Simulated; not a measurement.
**H3C2N in a box: levels of theory**

Aim: for H3C2N in a box, compare levels of theory; the runs are relaxing the atoms, phonons and single point.

Program: an electronic-structure code. Level of theory: DFT PBE+D3(BJ), scalar-relativistic, plane waves, PAW, and further levels as typed in the inputs. These are calculated values, not measurements.

## 1. The starting structure

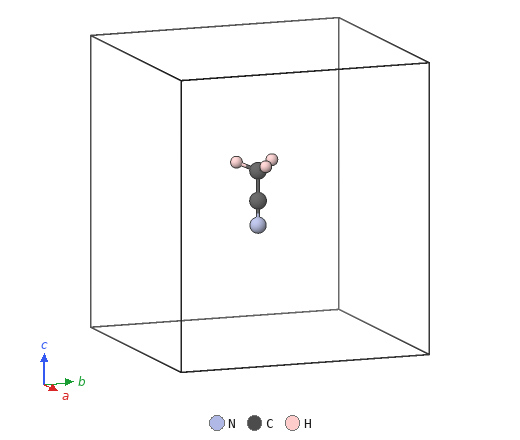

Start, viewed slightly off an axis; nitrogen light blue, carbon dark grey, hydrogen pink.

As a file:

```
CELL_PARAMETERS angstrom
12.00000 0.00000 0.00000
0.00000 12.50000 0.00000
0.00000 0.00000 14.00000
ATOMIC_POSITIONS crystal
N 0.47854 0.50000 0.39321
C 0.47854 0.50000 0.47679
C 0.47854 0.50000 0.57964
H 0.56438 0.50000 0.60679
H 0.43562 0.57136 0.60679
H 0.43563 0.42864 0.60679
```

## 2. Relaxing the atoms: H3C2N in a box, no spin

File input.yaml:

```yaml
crystal:
  lattice:
    - [12.0, 0.0, 0.0]
    - [0.0, 12.5, 0.0]
    - [0.0, 0.0, 14.0]
  atoms:
    - { symbol: "N", position: [0.4785418487, 0.5000003027, 0.3932142857] }
    - { symbol: C, position: [0.4785418487, 0.5000003027, 0.4767857143] }
    - { symbol: C, position: [0.4785418487, 0.5000003027, 0.5796428571] }
    - { symbol: H, position: [0.564375182, 0.5000003027, 0.6067857143] }
    - { symbol: H, position: [0.435624818, 0.5713605942, 0.6067857143] }
    - { symbol: H, position: [0.4356259101, 0.4286394058, 0.6067857143] }
scf:
  occupations: { method: fixed }
output:
  forces: true
  write_density: true
  write_potential: true
  elf: true
  volumetric_format: npy
hamiltonian:
  xc: pbe
  dispersion: d3bj
kpoints:
  mp_grid: { grid: [1, 1, 1] }
efield:
  axis: 3
  dipole_correction: true
relax:
  f_tol: 0.003
  max_steps: 80
```

Started as:

```sh
$ dft run input.yaml --threads 8 --pin off --max-ram 16384MiB --backend cpu --events-out ev --progress --plain --runs-dir out
```

Log:

```text
Warning: the atoms were moved onto the symmetric positions of the space group found under crystal.symmetry.tolerance 1.0e-5 (fractional; no operation is sought that the atoms, as they stand in a round, miss by more than twice it, and no atom is moved by as much as it), and the run uses the moved positions. Before a round's move an operation carried an atom to 1.40e-5 Å from where it should land, the largest such distance. Atom 4 (counting from 0) moved farthest, by 6.55e-6 Å; the longest move in fractions of the cell, of whichever atom, is 0.05 of the tolerance, in 1 round. To run the atoms as typed, lower crystal.symmetry.tolerance until the operations that they miss are no longer found, or set crystal.symmetry.detect: false (a key that needs symmetry detection or time reversal refuses this as the deck is read). The positions used, in the order of the run's atom list: position: [0.4785418487, 0.5, 0.3932142857]; position: [0.4785418487, 0.5, 0.4767857143]; position: [0.4785418487, 0.5, 0.5796428571]; position: [0.564375182, 0.5, 0.6067857143]; position: [0.43562536405, 0.5713605942, 0.6067857143]; position: [0.43562536405, 0.42863940580000004, 0.6067857143];
Warning: RAYON_NUM_THREADS=8 ignored (pool sized by the plan → 8); use --threads N
Engine: dft, x86_64-unknown-linux-gnu
Pseudopotentials: kind: paw
Pseudopotential: N, paw, valence charge 5, recommended cutoff 420 eV (normal), N.paw
Pseudopotential: C, paw, valence charge 4, recommended cutoff 420 eV (normal), C.paw
Pseudopotential: H, paw, valence charge 1, recommended cutoff 420 eV (normal), H.paw
Functional definition: PBE
  parameter kappa = 0.804
  parameter beta = 0.06672455060314922
  exchange = pbe_x(kappa = kappa, mu = beta*pi^2/3)
  correlation = pbe_c(beta = beta)
Crystal: 6 atoms, lattice volume = 2100.000 Å³
Basis set: ecut = 420 eV, 40979 PW (Γ), exchange–correlation on 162×180×192 points (8 copies of the dense FFT grid, shifted against one another)
Bands: 14, of which v1, the nominal top of the filled ones, is band 8 counted from 1 (7 counted from 0)
Symmetry: 2 space group operations
Space group: Pm (ITA 6), of the structure as read, at distance tolerance 1.3e-4 Å
k-points: 1
Non-local potential: N, projectors of the file, l = 0: 2, l = 1: 2, l = 2: 1
Non-local potential: C, projectors of the file, l = 0: 2, l = 1: 2, l = 2: 1
Non-local potential: H, projectors of the file, l = 0: 2, l = 1: 1
PAW form: soft (Blöchl's): semilocal exchange-correlation on the pseudo side does not see the compensation charge
PAW one-centre angular grid: N, 110 points (default); XC on 64 Gauss nodes
PAW one-centre angular grid: C, 110 points (default); XC on 64 Gauss nodes
PAW one-centre angular grid: H, 110 points (default); XC on 64 Gauss nodes
Initial density: superposition of atomic densities (neutral atoms: chi_scale 0, normalization atom), corrected by the library's trained network
Initial wavefunctions: pseudopotential atomic-orbital guess
Functional: x = pbe(κ = 0.804, μ = 0.2195149727645171), c = pbe(β = 0.06672455060314922)
SCF iter   1: F=—  HF=-933.315361 eV  |F-HF|=—  |Δ(HF+E_count)|=         —  Δρ=1.15e-3  dr2=6.03e-2  ethr=1.77e-3  p=0.532 e·Å  D=4.58e-2 V/Å  ΔV_dip=-0.64 eV  dr2_dipole=6.21e-3  V_vac-E_F(+/−)=8.10/8.74 eV  ⟨swp⟩=7.0  Hψ=77  notcnv=0  defer=3
efield: sawtooth ramp at fractional position 0.9500 (placed from the atoms, in the widest stretch of the axis that holds none; the zero of the levels goes with the place), width 0.1000; the density the first Hamiltonian is built on has a dipole p = 0.532 e·Å; the dipole correction subtracts the counter field D = 4.58e-2 V/Å, which shifts the + side's vacuum level by -0.64 eV against the − side's; the planar-averaged density in the ramp window peaks in size at 2.1e-5 e/Å³
preconditioner: auto → Resta (q_TF=auto, 1.210 Å⁻¹)  ε∞=1.1  [insulator: Δε(μ)=7.158 eV  Ē_g=9.964 eV  n_scr=64 (ndim 8)  ℏωp=2.8 eV  f_vac=0.895  ε∞_Penn≈1.1  vacuum switching on, ρ_ref=7.2e-3 e/Å³]
SCF iter   2: F=—  HF=-933.319162 eV  |F-HF|=—  |Δ(HF+E_count)|=   3.80e-3  Δρ=1.61e-3  dr2=6.45e-2  ethr=3.77e-4  p=0.720 e·Å  D=6.21e-2 V/Å  ΔV_dip=-0.87 eV  dr2_dipole=1.24e-5  V_vac-E_F(+/−)=7.64/8.51 eV  ⟨swp⟩=4.0  Hψ=37  notcnv=0  defer=3
density mixer auto → msr1: gapped (density of states about μ 0.00 of a free-electron gas's, 64 screened modes)
SCF iter   3: F=—  HF=-933.310012 eV  |F-HF|=—  |Δ(HF+E_count)|=   9.15e-3  Δρ=3.72e-4  dr2=5.71e-3  ethr=3.77e-4  p=0.711 e·Å  D=6.13e-2 V/Å  ΔV_dip=-0.86 eV  dr2_dipole=6.77e-4  V_vac-E_F(+/−)=7.70/8.56 eV  ⟨swp⟩=2.0  Hψ=18  notcnv=0  defer=3
SCF iter   4: F=—  HF=-933.312955 eV  |F-HF|=—  |Δ(HF+E_count)|=   2.94e-3  Δρ=7.81e-5  dr2=2.97e-4  ethr=3.57e-5  p=0.780 e·Å  D=6.72e-2 V/Å  ΔV_dip=-0.94 eV  dr2_dipole=5.12e-5  V_vac-E_F(+/−)=7.58/8.52 eV  ⟨swp⟩=4.0  Hψ=33  notcnv=0  defer=3
SCF iter   5: F=—  HF=-933.314202 eV  |F-HF|=—  |Δ(HF+E_count)|=   1.25e-3  Δρ=2.72e-5  dr2=1.24e-5  ethr=1.86e-6  p=0.807 e·Å  D=6.95e-2 V/Å  ΔV_dip=-0.97 eV  dr2_dipole=5.49e-7  V_vac-E_F(+/−)=7.53/8.51 eV  ⟨swp⟩=4.0  Hψ=27  notcnv=0  defer=3
SCF iter   6: F=—  HF=-933.314415 eV  |F-HF|=—  |Δ(HF+E_count)|=   2.13e-4  Δρ=6.68e-6  dr2=7.70e-7  ethr=7.72e-8  p=0.810 e·Å  D=6.98e-2 V/Å  ΔV_dip=-0.98 eV  dr2_dipole=1.44e-8  V_vac-E_F(+/−)=7.53/8.51 eV  ⟨swp⟩=4.0  Hψ=29  notcnv=0  defer=3
SCF iter   7: F=-933.314416 eV  HF=-933.314416 eV  |F-HF|=3.48e-8  |Δ(HF+E_count)|=   1.32e-6  Δρ=2.33e-6  dr2=7.11e-8  ethr=1.41e-9  p=0.811 e·Å  D=6.98e-2 V/Å  ΔV_dip=-0.98 eV  dr2_dipole=2.48e-10  V_vac-E_F(+/−)=7.53/8.51 eV  ⟨swp⟩=10.0  Hψ=84  notcnv=0
SCF 1 converged in 7 iterations: F = -933.314416 eV  dr2 = 7.11e-8
relax step   1: F+E_penalty+E_count = -933.31441598 eV  Δ(F+E_penalty+E_count) = +0.000e0 eV  max|allowed force component| = 1.403e0 eV/Å  Δτ_max = 0.0000 Å  (7 SCF iters, dr2 threshold 2.25e-7 eV, accepted)
Initial density: handed on by an earlier stage of this run
Initial wavefunctions: those handed on with the density
iter 1 solved again at ethr=2.55e-5 eV; its pass at ethr=3.10e-3 eV (dr2=4.08e-3 eV) is discarded
SCF iter   1: F=—  HF=-933.322316 eV  |F-HF|=—  |Δ(HF+E_count)|=         —  Δρ=4.96e-4  dr2=4.15e-3  ethr=2.55e-5  p=0.811 e·Å  D=6.98e-2 V/Å  ΔV_dip=-0.98 eV  dr2_dipole=5.38e-6  V_vac-E_F(+/−)=7.62/8.60 eV  ⟨swp⟩=2.0  Hψ=58  notcnv=0  defer=3
efield: sawtooth ramp at fractional position 0.9500 (handed on by an earlier solve), width 0.1000; the density the first Hamiltonian is built on has a dipole p = 0.811 e·Å; the dipole correction subtracts the counter field D = 6.98e-2 V/Å, which shifts the + side's vacuum level by -0.98 eV against the − side's; the planar-averaged density in the ramp window peaks in size at 4.5e-7 e/Å³
preconditioner: auto → Resta (q_TF=auto, 1.210 Å⁻¹)  ε∞=1.1  [insulator: Δε(μ)=7.105 eV  Ē_g=11.287 eV  n_scr=64 (ndim 8)  ℏωp=3.0 eV  f_vac=0.929  ε∞_Penn≈1.1  vacuum switching on, ρ_ref=9.2e-3 e/Å³]
SCF iter   2: F=—  HF=-933.321976 eV  |F-HF|=—  |Δ(HF+E_count)|=   3.40e-4  Δρ=3.97e-4  dr2=4.07e-3  ethr=2.55e-5  p=0.816 e·Å  D=7.03e-2 V/Å  ΔV_dip=-0.98 eV  dr2_dipole=3.68e-5  V_vac-E_F(+/−)=7.56/8.55 eV  ⟨swp⟩=4.0  Hψ=27  notcnv=0  defer=3  κ⁻¹=1.0e0(r=1)
density mixer auto → broyden: gapped, where msr1 would fit the directions that read negative (density of states about μ 0.00 of a free-electron gas's, 64 screened modes)
SCF iter   3: F=—  HF=-933.321219 eV  |F-HF|=—  |Δ(HF+E_count)|=   7.56e-4  Δρ=1.11e-4  dr2=1.44e-4  ethr=2.55e-5  p=0.809 e·Å  D=6.97e-2 V/Å  ΔV_dip=-0.98 eV  dr2_dipole=1.58e-7  V_vac-E_F(+/−)=7.58/8.56 eV  ⟨swp⟩=2.0  Hψ=18  notcnv=0  defer=3  κ⁻¹=2.2e-2(r=2)
SCF iter   4: F=-933.321193 eV  HF=-933.321194 eV  |F-HF|=2.72e-7  |Δ(HF+E_count)|=   2.53e-5  Δρ=3.11e-5  dr2=7.83e-6  ethr=6.25e-7  p=0.809 e·Å  D=6.97e-2 V/Å  ΔV_dip=-0.98 eV  dr2_dipole=2.11e-9  V_vac-E_F(+/−)=7.58/8.56 eV  ⟨swp⟩=9.0  Hψ=96  notcnv=0
SCF 2 converged in 4 iterations: F = -933.321193 eV  dr2 = 7.83e-6
relax step   2: F+E_penalty+E_count = -933.32119348 eV  Δ(F+E_penalty+E_count) = -6.778e-3 eV  max|allowed force component| = 2.061e-1 eV/Å  Δτ_max = 0.0079 Å  (4 SCF iters, dr2 threshold 1.00e-4 eV, accepted)
SCF iter   1: F=—  HF=-933.321713 eV  |F-HF|=—  |Δ(HF+E_count)|=         —  Δρ=2.09e-4  dr2=6.57e-4  ethr=7.50e-5  p=0.809 e·Å  D=6.97e-2 V/Å  ΔV_dip=-0.98 eV  dr2_dipole=6.03e-7  V_vac-E_F(+/−)=7.59/8.56 eV  ⟨swp⟩=3.0  Hψ=39  notcnv=0  defer=3
efield: sawtooth ramp at fractional position 0.9500 (handed on by an earlier solve), width 0.1000; the density the first Hamiltonian is built on has a dipole p = 0.809 e·Å; the dipole correction subtracts the counter field D = 6.97e-2 V/Å, which shifts the + side's vacuum level by -0.98 eV against the − side's; the planar-averaged density in the ramp window peaks in size at 4.5e-7 e/Å³
preconditioner: auto → Resta (q_TF=auto, 1.210 Å⁻¹)  ε∞=1.1  [insulator: Δε(μ)=7.075 eV  Ē_g=11.271 eV  n_scr=64 (ndim 8)  ℏωp=3.0 eV  f_vac=0.929  ε∞_Penn≈1.1  vacuum switching on, ρ_ref=9.2e-3 e/Å³]
SCF iter   2: F=—  HF=-933.321781 eV  |F-HF|=—  |Δ(HF+E_count)|=   6.79e-5  Δρ=1.57e-4  dr2=6.04e-4  ethr=4.10e-6  p=0.810 e·Å  D=6.98e-2 V/Å  ΔV_dip=-0.98 eV  dr2_dipole=3.92e-6  V_vac-E_F(+/−)=7.59/8.57 eV  ⟨swp⟩=2.0  Hψ=33  notcnv=0  defer=3  κ⁻¹=1.0e0(r=1)
density mixer auto → broyden: gapped, where msr1 would fit the directions that read negative (density of states about μ 0.00 of a free-electron gas's, 64 screened modes)
SCF iter   3: F=—  HF=-933.321671 eV  |F-HF|=—  |Δ(HF+E_count)|=   1.10e-4  Δρ=5.66e-5  dr2=2.91e-5  ethr=3.78e-6  p=0.808 e·Å  D=6.96e-2 V/Å  ΔV_dip=-0.97 eV  dr2_dipole=1.54e-7  V_vac-E_F(+/−)=7.60/8.57 eV  ⟨swp⟩=2.0  Hψ=18  notcnv=0  defer=3  κ⁻¹=2.6e-2(r=2)
SCF iter   4: F=-933.321668 eV  HF=-933.321668 eV  |F-HF|=1.99e-7  |Δ(HF+E_count)|=   2.58e-6  Δρ=1.92e-5  dr2=2.33e-6  ethr=1.66e-8  p=0.809 e·Å  D=6.97e-2 V/Å  ΔV_dip=-0.98 eV  dr2_dipole=3.82e-10  V_vac-E_F(+/−)=7.59/8.57 eV  ⟨swp⟩=8.0  Hψ=94  notcnv=0
SCF 3 converged in 4 iterations: F = -933.321668 eV  dr2 = 2.33e-6
relax step   3: F+E_penalty+E_count = -933.32166837 eV  Δ(F+E_penalty+E_count) = -4.749e-4 eV  max|allowed force component| = 4.351e-2 eV/Å  Δτ_max = 0.0030 Å  (4 SCF iters, dr2 threshold 2.65e-6 eV, accepted)
[... 8 lines left out ...]
relax step   4: F+E_penalty+E_count = -933.32168945 eV  Δ(F+E_penalty+E_count) = -2.108e-5 eV  max|allowed force component| = 2.212e-2 eV/Å  Δτ_max = 0.0006 Å  (4 SCF iters, dr2 threshold 1.18e-7 eV, accepted)
[... 8 lines left out ...]
relax step   5: F+E_penalty+E_count = -933.32169527 eV  Δ(F+E_penalty+E_count) = -5.825e-6 eV  max|allowed force component| = 1.423e-3 eV/Å  Δτ_max = 0.0004 Å  (4 SCF iters, dr2 threshold 3.06e-8 eV, accepted)
iter 1 solved again at ethr=1.28e-10 eV; its pass at ethr=3.10e-3 eV (dr2=2.05e-8 eV) is discarded
SCF iter   1: F=—  HF=-933.321695 eV  |F-HF|=—  |Δ(HF+E_count)|=         —  Δρ=1.80e-6  dr2=2.05e-8  ethr=1.28e-10  p=0.809 e·Å  D=6.97e-2 V/Å  ΔV_dip=-0.98 eV  dr2_dipole=4.30e-12  V_vac-E_F(+/−)=7.59/8.57 eV  ⟨swp⟩=1.0  Hψ=52  notcnv=0  defer=3
efield: sawtooth ramp at fractional position 0.9500 (handed on by an earlier solve), width 0.1000; the density the first Hamiltonian is built on has a dipole p = 0.809 e·Å; the dipole correction subtracts the counter field D = 6.97e-2 V/Å, which shifts the + side's vacuum level by -0.98 eV against the − side's; the planar-averaged density in the ramp window peaks in size at 4.5e-7 e/Å³
preconditioner: auto → Resta (q_TF=auto, 1.210 Å⁻¹)  ε∞=1.1  [insulator: Δε(μ)=7.080 eV  Ē_g=11.280 eV  n_scr=64 (ndim 8)  ℏωp=3.0 eV  f_vac=0.929  ε∞_Penn≈1.1  vacuum switching on, ρ_ref=9.2e-3 e/Å³]
SCF iter   2: F=-933.321695 eV  HF=-933.321695 eV  |F-HF|=2.68e-9  |Δ(HF+E_count)|=   1.11e-8  Δρ=8.95e-7  dr2=5.86e-9  ethr=5.62e-11  p=0.809 e·Å  D=6.97e-2 V/Å  ΔV_dip=-0.98 eV  dr2_dipole=3.41e-11  V_vac-E_F(+/−)=7.59/8.57 eV  ⟨swp⟩=6.0  Hψ=75  notcnv=0
SCF 6 converged in 2 iterations: F = -933.321695 eV  dr2 = 5.86e-9
relax step   6: F+E_penalty+E_count = -933.32169527 eV  Δ(F+E_penalty+E_count) = -4.231e-10 eV  max|allowed force component| = 1.522e-3 eV/Å  Δτ_max = 0.0000 Å  (2 SCF iters, accepted)
NSCF: frozen V_eff on 1 k-points
the band table was solved once a step of the walk had ended and its energy, with any forces and stress, was formed, with the checks that follow a solve (223 applications of the Hamiltonian). They found nothing against the state; the energy, forces and stress were not computed again (output.eigenvalues in the input reference)
WARN: The output density's exchange-correlation potential varies sharply where the density is thin. Do not read a vacuum level from v_tot or v_xc, or from such a field of the output density. On a cell that repeats whose density bears no net charge and no dipole along the vacuum's axis use v_es (v_loc + v_h of the components); under efield.dipole_correction with no amplitude use v_es + v_field, which holds any external_charges[].barrier, or the levels of the report's work_function block, which leave it out; under a non-zero efield.amplitude the vacuum is tilted and has no level; on a cell that repeats and bears such a dipole with no correction it is tilted too, and efield.dipole_correction with no amplitude gives each side of its ramp a level where efield: is served; in a cell that repeats whose density bears a net charge (total_charge, or a fill off its count) it is curved and has none; of a slab under crystal.periodic whose density bears no net charge use v_es, which has a level on each side, short of where the two are joined; of another it falls or rises all the way out and has none; of a slab beside external_charges read slab_vacuum_level instead, which it has where they leave it neutral. The grid or the basis barely resolves most such structure, and the values can differ between equally converged runs; as a rule a tighter scf.convergence.dr2_threshold does not remove it. Where the density itself ripples (under the LDA too) a higher basis.ecutwfc lessens it. The files hold the spikes' plane waves up to the density's cutoff. Files: v_tot_of_output_density and the like, and their columns of v_z.tsv (output.write_potential); v_xc_of_output_density and the like, and their columns of v_comp_z.tsv (output.write_potential_components). Measured: with its Gaussian average of σ = 0.25 Å subtracted twice, the exchange-correlation potential is over 0.1 eV at 206 of the grid points where the equally averaged density (valence and model cores) is under 1e-3 e/Å³, and 0.438 eV at the most among them, at an averaged density of 1.0e-6 e/Å³. The input density's (outcome.potential() and, of a run that writes arrays, v_tot and v_xc) is over 0.1 eV, so measured, at 210 points of its own thin density, 0.434 eV at the most. See output.write_potential in the manual, Limitations
SCF converged after 2 iterations
Stability not checked: this state was not tested for a lower state beside it, because the mixer in use, unlike msr1, does not test its closes by its own steps (another_mixer; see scf.mixing.algorithm and scf.lower_state_search)
Free energy (F): -933.321695 eV
Harris-Foulkes:  -933.321695 eV  (|F-HF|=2.68e-9)
Internal energy: -933.321695 eV  (E = F + TS)
E sigma→0 (E₀):  -933.321695 eV
Fermi energy:    -7.891757 eV
Dipole field:    D = 0.069677 V/Å  (p = 0.808629 e·Å, saw-weighted, corrected)
Work function:   Φ+ = 7.5930 eV   Φ− = 8.5684 eV
Levels:          The Fermi level and band energies are counted from a zero that moves with the ramp; work functions are not
--- Per-component energies (eV) ---
  E_band       = -202.182198
  E_kinetic    = 346.455790
  E_local      = -2258.758212  (includes V_loc(G=0)·N_el)
  E_nonlocal   = 107.955536
  E_hartree    = 931.051250
  E_xc         = -179.619309
  E_vxc        = -225.021212  (∫ρ·V_xc dr)
  E_paw        = -327.731559  (= ΣΔE_a)
  E_vpaw       = -34.958592  (= ΣTr[D̂ρ^β])
  E_aug_tail   = -0.003979  (compensation charges beyond the density's cutoff)
  E_efield     = 0.028172  (sawtooth field / dipole correction)
  E_vefield    = 0.046537  (∫n·V_field dr)
  E_ewald      = 447.377255
  E_disp       = -0.076638  (pairwise vdW)
  E_smearing   = -0.000000  (= −TS)
  E_closure    = -0.000000  (closes the sum)
  Σ components = -933.321695   (vs F -933.321695, Δ=0.00e0)
--- Forces (eV/Å), atoms counted from 1 ---
  atom   1  N     -0.00007915     0.00000000     0.00105075
  atom   2  C     -0.00002943     0.00000000    -0.00153762
  atom   3  C      0.00001522     0.00000000     0.00040915
  atom   4  H      0.00038887     0.00000000    -0.00004193
  atom   5  H     -0.00014783     0.00030965     0.00001235
  atom   6  H     -0.00014783    -0.00030965     0.00001235
  max |Σ_I F_I| component: 9.49e-5 eV/Å
--- Band table (eV) ---
  k-point 0: bands = ["-22.3100", "-19.2500", "-12.6966", "-11.3608", "-11.3607", "-8.3295", "-7.8918", "-7.8918", "-0.8122", "-0.2722", "-0.2717", "0.3325", "0.4719", "0.5053"]
--- Relaxed structure (6 steps of the walk, 6 accepted, 0 SCFs on fresh bases) ---
  F+E_penalty+E_count = -933.32169527 eV   max|allowed force component| = 1.522e-3 eV/Å
  atoms:
    - { symbol: N, position: [0.4785416335018916, 0.5, 0.39309309914130824] }
    - { symbol: C, position: [0.4785416696669978, 0.5, 0.4760344743727153] }
    - { symbol: C, position: [0.4785412810265384, 0.5, 0.5798588529490557] }
    - { symbol: H, position: [0.5643344800927279, 0.5, 0.6070040962402095] }
    - { symbol: H, position: [0.435646195955922, 0.5713277407068086, 0.6070047386483554] }
    - { symbol: H, position: [0.435646195955922, 0.4286722592931914, 0.6070047386483554] }
```

Run time: 8.2 s. Hardware: 8 threads of Intel Xeon 6975P-C (Granite Rapids), shared host; peak memory 1.1 GiB.

Relaxation path:

```csv
step,E - E(step 1) (eV/cell),largest force component (eV/Å)
1,0.0000,1.4029
2,-0.0068,0.2061
3,-0.0073,0.0435
4,-0.0073,0.0221
5,-0.0073,0.0014
6,-0.0073,0.0015
```

Step 1 is the start.

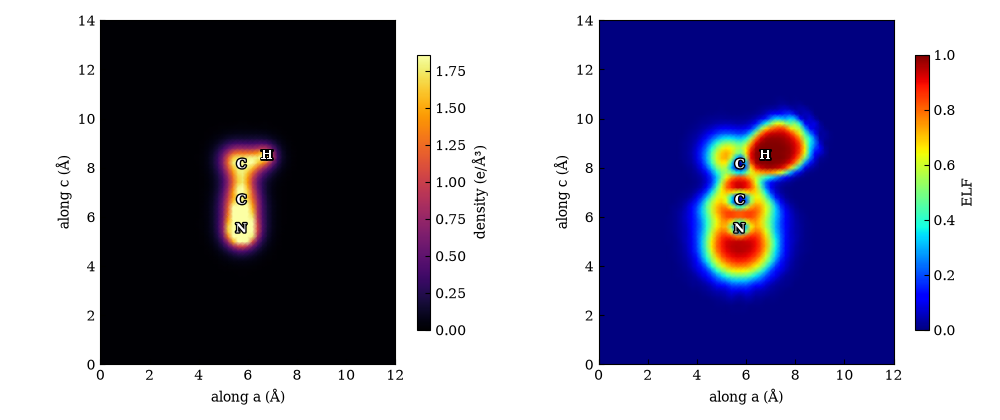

Density (left) and ELF (right) in a lattice plane of the grid's cell (edges 12.00 and 14.00 Å, at 0.500 of the third edge), which holds N and C and H. Only atoms in the plane are labelled; the density scale stops at 1.86 e/Å³. Both are smooth fields of the valence electrons: close to the nuclei they are not physical.

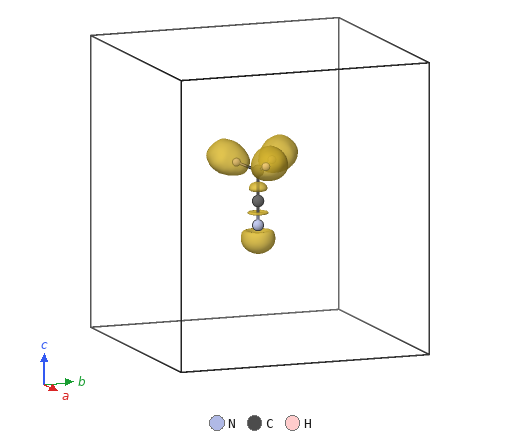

Surface of ELF = 0.85, drawn in one cell.

Outside the cores ELF peaks at 1.00 at H; 0.95 beside N, off the lines to its neighbours, 0.9 Å from N; 0.94 on the C–C line, 0.5 Å from C.

[end of part 1 of 2]
